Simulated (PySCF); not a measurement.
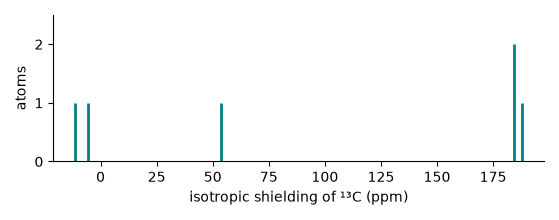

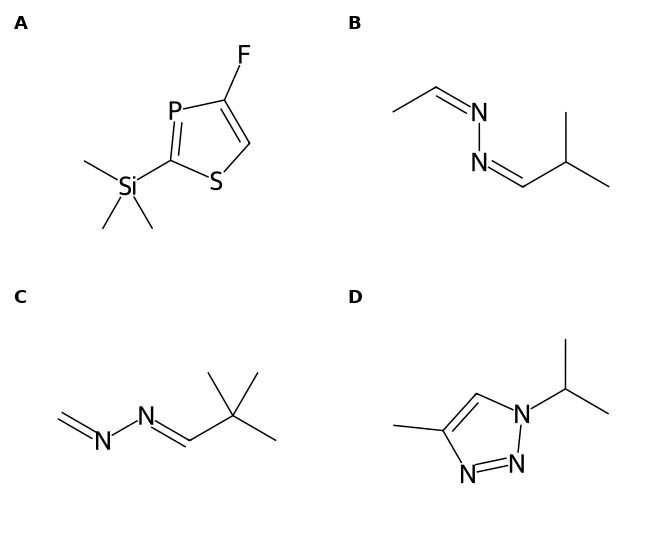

The sticks are computed shieldings of one of the molecules, for one fixed geometry (GFN2-xTB) with near-equal lines merged to their mean. Low shielding means a high chemical shift. Method: GIAO PBE0/pcSseg-1 NMR shielding, non-relativistic, gas phase (PySCF 2.14.0).

> Match the spectrum to a structure.

A, `C[Si](C)(C)c1pc(F)cs1`. Its 6 C atoms give lines at −11.2, −5.5, 53.7, 184.2 (2 atoms), 187.8 ppm.

The geometry is semi-empirical. Around P, Si such bond lengths and angles can be off by a tenth of an ångström or more and by several degrees, and values that hang on the shape move with them.

Run times: 4 timed runs behind this (PBE0/pcSseg-1 NMR shielding; inputs of 20 atoms) needed 94 s to 2.7 min of wall time each, on one thread (processor not recorded).
